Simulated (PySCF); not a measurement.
Run report: Fm⁺, atomic calculation

System: Fm⁺, configuration 1s2 2s2 2p6 3s2 3p6 3d10 4s2 4p6 4d10 4f14 5s2 5p6 5d10 5f12 6s2 6p6 7s1, multiplicity 4.
Method: unrestricted PBE, cc-pVTZ-X2C, spin-free X2C-1e, Gaussian nucleus (PySCF).

## The input
```python
from pyscf import gto, scf, dft, mp, cc
import basis_set_exchange as bse
mol = gto.M(atom="Fm 0 0 0", charge=1, spin=3, symmetry="D2h",
            basis=gto.basis.parse(bse.get_basis("cc-pVTZ-X2C", elements=["Fm"], fmt="nwchem", header=False)),
            nucmod="G")
mf = dft.UKS(mol, xc="PBE").sfx2c1e()
mf.irrep_nelec = {'Ag': (13, 12), 'B1g': (3, 3), 'B2g': (3, 3), 'B3g': (3, 3), 'Au': (2, 2), 'B1u': (9, 9), 'B2u': (9, 9), 'B3u': (9, 7)}
mf.kernel()
```

The script is an equivalent of what the driver set up; the driver started from orbitals of its own, so the log can be shorter than this script's would be, and it computed the properties (radii, ⟨L²⟩, response) afterwards. It held the occupations shell by shell, which the script's counts by irreducible representation don't always enforce.

Launched within a batch (the task file carries these settings):
```bash
OMP_NUM_THREADS=1 python <driver script> TASK.json OUT
```

## The program's output (extracts)
```
damping factor = 0
level_shift factor = 0
DIIS = <class 'pyscf.scf.diis.CDIIS'>
diis_start_cycle = 1
diis_space = 10
diis_damp = 0
SCF conv_tol = 1e-09
SCF conv_tol_grad = None
number electrons alpha = 51  beta = 48
XC functionals = PBE
    J. P. Perdew, K. Burke, and M. Ernzerhof.,  Phys. Rev. Lett. 77, 3865 (1996)
    J. P. Perdew, K. Burke, and M. Ernzerhof.,  Phys. Rev. Lett. 78, 1396 (1997)
    J. P. Perdew, K. Burke, and M. Ernzerhof.,  Phys. Rev. Lett. 77, 3865 (1996)
    J. P. Perdew, K. Burke, and M. Ernzerhof.,  Phys. Rev. Lett. 78, 1396 (1997)
cycle= 1 E= -34729.2312223111  delta_E= -0.0291  |g|= 0.353  |ddm|= 0.396
cycle= 2 E= -34729.1859521384  delta_E= 0.0453  |g|= 0.745  |ddm|= 0.278
cycle= 3 E= -34729.2454548476  delta_E= -0.0595  |g|= 0.0184  |ddm|= 0.174
cycle= 4 E= -34729.2455084136  delta_E= -5.36e-05  |g|= 0.00866  |ddm|= 0.012
cycle= 5 E= -34729.2455198122  delta_E= -1.14e-05  |g|= 0.000509  |ddm|= 0.00307
cycle= 6 E= -34729.2455198534  delta_E= -4.12e-08  |g|= 0.000117  |ddm|= 0.000215
cycle= 7 E= -34729.2455198559  delta_E= -2.44e-09  |g|= 9.91e-06  |ddm|= 8.02e-05
cycle= 8 E= -34729.2455198558  delta_E= 5.09e-11  |g|= 7.03e-07  |ddm|= 1.27e-05
converged SCF energy = -34729.2455198558  <S^2> = 3.7504892  2S+1 = 4.0002446
```

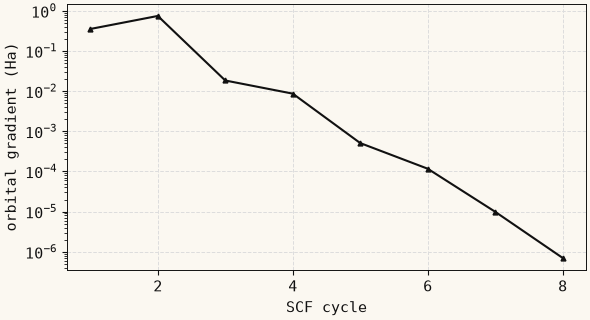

*Convergence: orbital gradient against the SCF cycle.*

The residual comes down, with one marked jump up, by a factor of about 2, at step 2. It goes from 0.35 to 7.0×10⁻⁷ in 8 steps.

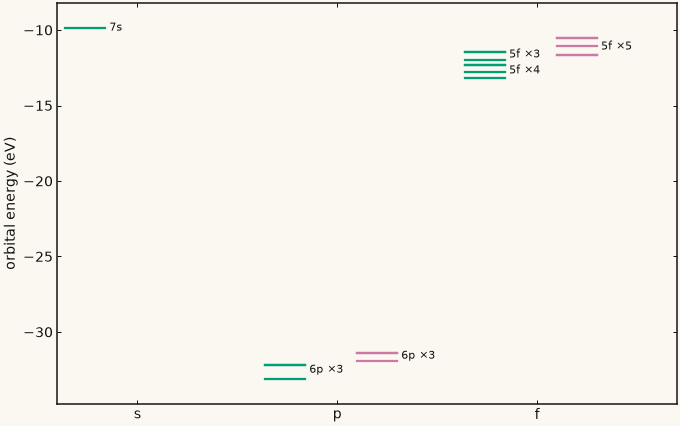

*Orbital energies of the mean field, from the top down to −33.1 eV, by angular momentum, α spin at the left of each column and β at the right; ×n counts the orbitals under one label. Empty levels that the record names by l alone aren't drawn.*

The highest filled orbital is 7s α at −9.86 eV, the lowest empty one f β at −10.7 eV.

## Key numbers

| quantity | value |
| --- | --- |
| outcome | converged |
| total energy | −34729.2455 hartree |
| ⟨S²⟩ | 3.750 |
| ⟨L²⟩ | 24.02 |
| SCF iterations | 8 |
| hardware | 1 thread of Arm Neoverse V2, 23 GiB of memory available, shared host |
| wall time | 14 s |

## Remarks

The driver held the occupations shell by shell, and empty f levels lie below the filled 5f. ⟨L²⟩ departs from that of the intended term, so the determinant mixes terms.
